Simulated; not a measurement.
# 1T-MgBr2 monolayer in a perpendicular field, part 4 of 4

Wanted: the out-of-plane response of the 1T-MgBr2 monolayer. A positive field points along +c.

Plane-wave DFT, PBEsol-D3(BJ), built-in PAW (set soft_1); PAW set soft_1 (the session's first sound run).

So far. Step 13 (With spin-orbit coupling): The gap is 4.76 eV, with the valence edge 7.07 eV and the conduction edge 2.31 eV under the upper vacuum level. Step 14 (With spin-orbit coupling, field 0.2 V/Å): The dipole is 0.0603 e·Å, and the gap 4.735 eV.

## (15) A changed input

This step: plane-wave DFT, PBEsol-D3(BJ), built-in PAW (set soft_1), but for the change named below.

A run with a changed input: it repeats the earlier run at 0.1 V/Å with scf.occupations.width from 0.02585 to 0.025 and hamiltonian.dispersion from d3bj to d3bjatm.

input.yaml reads:

```yaml
crystal:
  lattice:
    - [3.7735081321, 0.0, 0.0]
    - [-1.8867540661, 3.2679539038, 0.0]
    - [0.0, 0.0, 21.0284470447]
  atoms:
    - { symbol: Br, position: [0.6666666667, 0.3333333333, 0.427991662] }
    - { symbol: Mg, position: [0.0, 0.0, 0.5] }
    - { symbol: Br, position: [0.3333333333, 0.6666666667, 0.572008338] }
kpoints:
  mp_grid: { grid: [12, 12, 1] }
  band_path:
    path: [[0, 0, 0], [0.5, 0, 0], [0.33333333, 0.33333333, 0], [0, 0, 0]]
    npoints: 16
hamiltonian:
  xc: pbesol
  dispersion: d3bjatm
  pseudopotentials: { kind: paw, paw: { folder: soft_1 }, xc_functional: pbe }
scf:
  occupations: { method: fermi_dirac, width: 0.025 }
  convergence: { dr2_threshold: 1.0e-10 }
efield:
  axis: 3
  dipole_correction: true
  ramp_position: 0.9477
  ramp_width: 0.1046
  amplitude: 0.1
output:
  write_potential: true
  write_density: true
  volumetric_format: npy
```

Started as:

```
$ dft run input.yaml --threads 4 --pin off --max-ram 6144MiB --backend cpu --events-out ev --progress --plain --runs-dir out
```

Numbers of over 12 decimals in the logs are rounded to 6 here.

The program printed:

```text
[...]
Crystal: 3 atoms, lattice volume = 259.315 Å³
Basis set: ecut = 420 eV, 5099 PW (Γ)
Bands: 16, of which v1, the nominal top of the filled ones, is band 12 counted from 1 (11 counted from 0)
Symmetry: 6 space group operations
k-points: 19 of 144 (time reversal used)
[...]
SCF iter  10: F=-7389.983575 eV  HF=-7389.983575 eV  |F-HF|=1.18e-11  |Δ(HF+E_count)|=    0.00e0  Δρ=1.17e-7  dr2=4.87e-11  ethr=1.00e-12  p=0.030 e·Å  D=2.10e-2 V/Å  ΔV_dip=-0.44 eV  dr2_dipole=2.07e-12  V_vac-E_F(+/−)=5.48/4.10 eV  ⟨swp⟩=5.4  Hψ=1099  notcnv=0
SCF 1 converged in 10 iterations: F = -7389.983575 eV  dr2 = 4.87e-11
[...]
SCF converged after 10 iterations
Free energy (F): -7389.983575 eV
[...]
Internal energy: -7389.983575 eV  (E = F + TS)
E sigma→0 (E₀):  -7389.983575 eV
Fermi energy:    -1.810273 eV
Dipole field:    D = 0.021041 V/Å  (p = 0.030153 e·Å, saw-weighted, corrected)
Work function:   not extracted (applied field tilts the vacuum); planar V_es + V_field profile in the machine report
[...]
--- Band table (eV; the first three rows and the last of 19) ---
  k-point 0: bands = [... 8 lower, -4.5911, -4.5911, -4.2583, -4.2583, 0.6016, 1.7131, 2.5086, 3.0551]
  k-point 1: bands = [... 8 lower, -4.7119, -4.6638, -4.5023, -4.2842, 0.8899, 2.0179, 2.6025, 3.1262]
  k-point 2: bands = [... 8 lower, -5.0611, -4.8407, -4.7418, -4.3668, 1.4988, 2.5240, 2.8846, 3.3069]
  k-point 18: bands = [... 8 lower, -6.7721, -6.1697, -5.0445, -5.0093, 2.1335, 3.7103, 3.7309, 5.3602]
```

Elapsed: 3.5 s, on 4 threads of Intel Xeon Platinum 8488C (Sapphire Rapids), shared host; peak memory 0.47 GiB.

Numbers from this step:

```yaml
gap_on_the_k_mesh: 4.860 eV
dipole_along_the_normal: 0.03015 e·Å
gap_along_the_path: 4.860 eV
smallest_direct_gap_along_the_path: 4.860 eV
gap_the_smaller_of_path_and_mesh: 4.860 eV
```

Electronic bands along the path, in eV, zero at the Fermi level of the run, which the smearing sets inside the gap:

| point | band 9 | band 10 | band 11 | band 12 | band 13 | band 14 | band 15 | band 16 |
| --- | --- | --- | --- | --- | --- | --- | --- | --- |
| Γ | -2.78 | -2.78 | -2.45 | -2.45 | 2.41 | 3.52 | 4.32 | 4.87 |
| M | -3.80 | -3.60 | -3.16 | -2.93 | 2.98 | 4.22 | 4.65 | 6.06 |
| K | -4.96 | -4.36 | -3.23 | -3.20 | 3.94 | 5.52 | 5.54 | 7.17 |
| Γ | -2.78 | -2.78 | -2.45 | -2.45 | 2.41 | 3.52 | 4.32 | 4.87 |

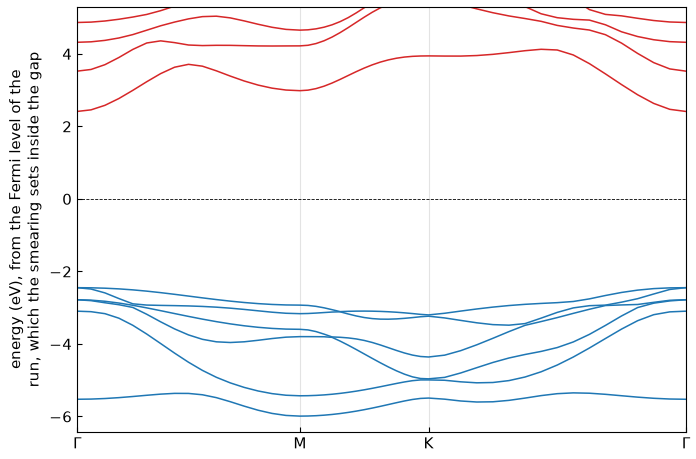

Electronic bands along the path; lines of filled and empty bands in two colours.

| quantity | this run | earlier run | difference |
| --- | --- | --- | --- |
| dipole along the normal (e·Å) | 0.03015 | 0.03015 | 1.5e-8 |
| gap along the path (eV) | 4.860 | 4.860 | -8.9e-16 |
| smallest direct gap along the path (eV) | 4.860 | 4.860 | -8.9e-16 |
| gap on the k-mesh (eV) | 4.860 | 4.860 | -2.4e-8 |

Nothing in the table moves by 0.01 in its unit (for the dipole 0.5 % and 5e-5 e·Å).

## (16) Varying the input: basis.xc_grid = 2

This step: plane-wave DFT, PBEsol-D3(BJ), built-in PAW (set soft_1).

Another changed input: it repeats the earlier run at 0.1 V/Å with basis.xc_grid to 2.

Changes to input.yaml since step 15:

```diff
@@ -16,6 +16,6 @@
   xc: pbesol
-  dispersion: d3bjatm
+  dispersion: d3bj
   pseudopotentials: { kind: paw, paw: { folder: soft_1 }, xc_functional: pbe }
 scf:
-  occupations: { method: fermi_dirac, width: 0.025 }
+  occupations: { method: fermi_dirac, width: 0.02585 }
   convergence: { dr2_threshold: 1.0e-10 }
@@ -31 +31,3 @@
   volumetric_format: npy
+basis:
+  xc_grid: 2
```

The program printed:

```text
[...]
Crystal: 3 atoms, lattice volume = 259.315 Å³
Basis set: ecut = 420 eV, 5099 PW (Γ), exchange–correlation on 54×54×288 points (8 copies of the dense FFT grid, shifted against one another)
Bands: 16, of which v1, the nominal top of the filled ones, is band 12 counted from 1 (11 counted from 0)
Symmetry: 6 space group operations
k-points: 19 of 144 (time reversal used)
[...]
SCF iter  10: F=-7389.990023 eV  HF=-7389.990023 eV  |F-HF|=1.46e-11  |Δ(HF+E_count)|=  3.64e-12  Δρ=1.18e-7  dr2=4.71e-11  ethr=1.00e-12  p=0.030 e·Å  D=2.10e-2 V/Å  ΔV_dip=-0.44 eV  dr2_dipole=2.05e-12  V_vac-E_F(+/−)=5.48/4.10 eV  ⟨swp⟩=4.9  Hψ=1093  notcnv=0
SCF 1 converged in 10 iterations: F = -7389.990023 eV  dr2 = 4.71e-11
[...]
SCF converged after 10 iterations
Free energy (F): -7389.990023 eV
[...]
Internal energy: -7389.990023 eV  (E = F + TS)
E sigma→0 (E₀):  -7389.990023 eV
Fermi energy:    -1.809437 eV
Dipole field:    D = 0.021041 V/Å  (p = 0.030153 e·Å, saw-weighted, corrected)
Work function:   not extracted (applied field tilts the vacuum); planar V_es + V_field profile in the machine report
[...]
--- Band table (eV; the first three rows and the last of 19) ---
  k-point 0: bands = [... 8 lower, -4.5911, -4.5911, -4.2583, -4.2583, 0.6015, 1.7130, 2.5161, 3.0640]
  k-point 1: bands = [... 8 lower, -4.7119, -4.6638, -4.5023, -4.2842, 0.8898, 2.0179, 2.6096, 3.1345]
  k-point 2: bands = [... 8 lower, -5.0611, -4.8407, -4.7418, -4.3669, 1.4987, 2.5242, 2.8894, 3.3120]
  k-point 18: bands = [... 8 lower, -6.7722, -6.1697, -5.0445, -5.0093, 2.1335, 3.7103, 3.7308, 5.3601]
```

Wall time 3.5 s (4 threads); peak memory 0.5 GiB.

The electronic bands at the labelled points (eV, zero at the Fermi level of the run, which the smearing sets inside the gap):

| point | band 9 | band 10 | band 11 | band 12 | band 13 | band 14 | band 15 | band 16 |
| --- | --- | --- | --- | --- | --- | --- | --- | --- |
| Γ | -2.78 | -2.78 | -2.45 | -2.45 | 2.41 | 3.52 | 4.33 | 4.87 |
| M | -3.80 | -3.60 | -3.17 | -2.93 | 2.98 | 4.22 | 4.65 | 6.05 |
| K | -4.96 | -4.36 | -3.23 | -3.20 | 3.94 | 5.52 | 5.54 | 7.17 |
| Γ | -2.78 | -2.78 | -2.45 | -2.45 | 2.41 | 3.52 | 4.33 | 4.87 |

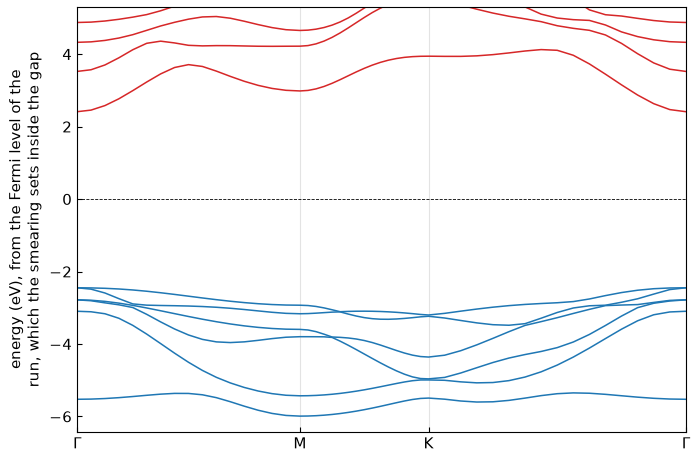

Electronic bands along the path; lines of filled and empty bands in two colours.

| quantity | this run | earlier run | difference |
| --- | --- | --- | --- |
| dipole along the normal (e·Å) | 0.03015 | 0.03015 | -6.3e-7 |
| gap along the path (eV) | 4.860 | 4.860 | -8.5e-5 |
| smallest direct gap along the path (eV) | 4.860 | 4.860 | -8.5e-5 |
| gap on the k-mesh (eV) | 4.860 | 4.860 | -8.5e-5 |

Nothing in the table moves by 0.01 in its unit (for the dipole 0.5 % and 5e-5 e·Å).

## (17) Summary of results

- gap without field: 4.87 eV
- ionisation energy, upper face: 7.27 eV
- electron affinity, upper face: 2.41 eV
- equivalent conductor thickness, atoms held: 4.42 Å
- equivalent conductor thickness, atoms relaxed: 4.77 Å

**Reading.** The induced dipole equals that of a perfect conductor 4.42 Å thick, while the outer atoms lie 3.03 Å apart; an out-of-plane ε follows only once a thickness t is chosen, by 1 − 1/ε = 4.42 Å / t. The gap goes from 4.87 eV to 4.79 eV at 0.35 V/Å. In a field the lowest empty level of a wide-gap layer can be a state in the vacuum, whose place depends on the cell. Letting the atoms follow the field adds 0.35 Å to the equivalent conductor thickness: the ionic part of the response. Semilocal functionals give gaps that are too small, and excitons are not included. The field series itself is without spin-orbit coupling. With this functional, D3(BJ) tends to leave the relaxed cell short of measured lattice constants, by some per cent.

[Logs are printed without paths, hosts, clocks, repeated set-up lines and the standing remarks that a program may print on its own settings, such as how far it seeks lower states.]

[Hosts, paths, dates, database ids (printed as entryN), source tags and the programs' standing remarks are cut or masked in the printed files.]

[Maps of the electrostatic potential energy from the program leave out the sawtooth potential of an applied field or a dipole correction, so their vacuum need not be flat; planar profiles and work functions include it.]
